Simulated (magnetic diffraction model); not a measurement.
# InGaFeS₄: nuclear and magnetic neutron lines

A calculated neutron powder pattern of InGaFeS₄ (space group R3m, No. 160), a = 4.134 Å and c = 29.641 Å, at a wavelength of 1.8 Å. The crystal is hypothetical, and its magnetic structure is assumed: collinear order with propagation vector (½, 0, ½), moments of 3.82 μ_B on Fe along a; form factor of Fe²⁺. Intensities are relative to the strongest nuclear line (100).

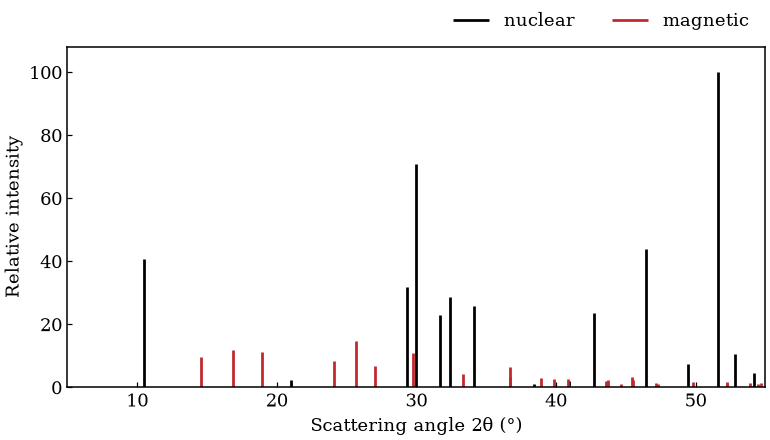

Order with this vector puts magnetic lines where the nuclei give none: the strongest in the plot, ½ −1 3/2, is at 25.7°, followed by ½ 0 −5/2 at 16.9°.
